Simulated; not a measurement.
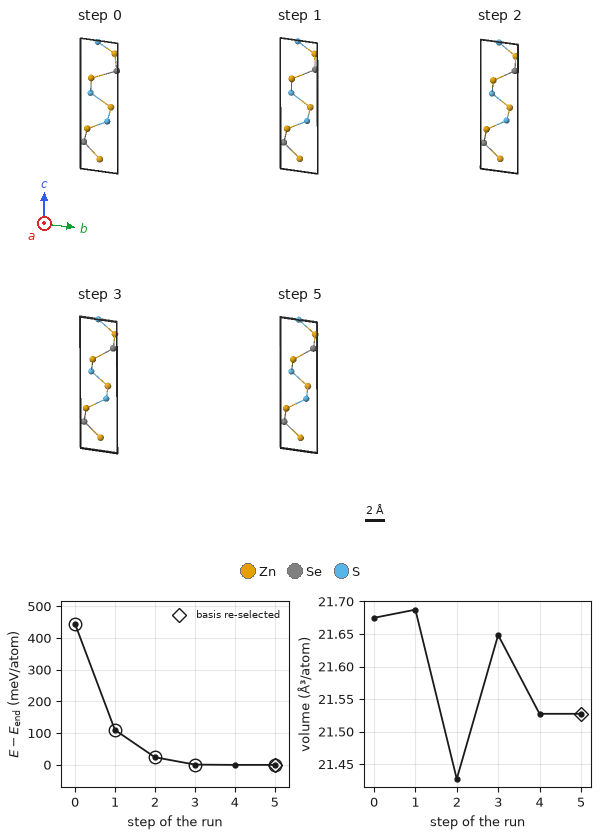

Frames of a relaxation of crystalline Zn5Se2S3 (a generated structure, set up in P1) (coarse preliminary run), marked on the history of the run. The picture is a ball-and-stick view of the cell of the calculation, reduced to other axes, seen along the a axis. Lengths and directions refer to the drawn axes.

Method: DFT PBE, scalar-relativistic, plane waves, PAW. Settings: plane-wave cutoff 420 eV; k-point mesh 4 × 4 × 4; occupations gaussian; smearing width 0.1 eV; no spin polarisation; cell and atoms relaxed; force threshold 0.025 eV/Å; at most 60 steps.

Q: What happens along the run?

A: After 4 accepted moves (5 points after the start) the energy has fallen by 445 meV per atom. The largest force component goes from 12 to 0.014 eV/Å. Pressure: 6.67 GPa at the start and −0.07 GPa at the end. At 1 point the geometry stayed and the basis and grid were re-selected for the new cell (energy shift of less than 0.05 meV per atom at most each time). The largest moves relative to the cell, 0.35 Å, are those of Zn and Se and S atoms. Largest moves by element: Zn 0.35 Å, Se 0.35 Å, S 0.35 Å. Cell: a 3.918 → 3.948 Å (+0.7 %), b 4.010 → 3.952 Å (−1.4 %), c 14.007 → 14.079 Å (+0.5 %), α 97.8° → 98.1°, β 96.0° → 98.1°, γ 90.8° → 90.0°. Volume −0.7 %. Some distances before and after: Se–Zn 1.816 → 2.461 Å, Se–Zn 2.867 → 2.461 Å, Se–Zn 2.841 → 2.460 Å, S–Zn 2.063 → 2.375 Å. Among the angles between lasting bonds that change: Se–Zn–S 92.0° → 109.4°, Se–Zn–S 92.8° → 109.3°, Zn–Se–Zn 94.7° → 110.8°. The space group (tolerance 0.01 Å) goes from P1 (No. 1) to I-4m2 (No. 119). Energy changes below include the shifts from bases selected anew. From step 0 to 1: a Se atom moves most (0.19 Å), energy −335 meV per atom. From step 1 to 2: an S atom moves most (0.20 Å), volume −1.2 %, energy −86.0 meV per atom. From step 2 to 3: a Zn atom moves most (0.13 Å), volume +1.0 %, energy −23.2 meV per atom. From step 3 to 5: a Zn atom moves most (0.03 Å), volume −0.6 %, energy −0.9 meV per atom.

| step | E − E(0), meV/atom | largest force component, eV/Å | pressure, GPa | volume, Å³/atom | note |
| --- | --- | --- | --- | --- | --- |
| 0 | 0.00 | 12.3954 | 6.67 | 21.675 |  |
| 1 | -335.00 | 3.1915 | 1.03 | 21.687 |  |
| 2 | -420.98 | 1.3097 | 0.49 | 21.427 |  |
| 3 | -444.18 | 0.1059 | -0.42 | 21.648 |  |
| 4 | -445.17 | 0.0144 | -0.07 | 21.528 |  |
| 5 | -445.12 | 0.0144 | -0.07 | 21.528 | same geometry, new basis |

The PBE cell relaxation behind this (10 atoms in its input) took 97 s of wall time on 4 threads of Arm Neoverse V2, with a peak memory of 0.62 GiB. The command was `dft run input.yaml --threads 4 --pin off --max-ram 8192MiB --backend cpu --events-out ev --progress --plain --runs-dir out`. The host was shared, and the program was a development build.
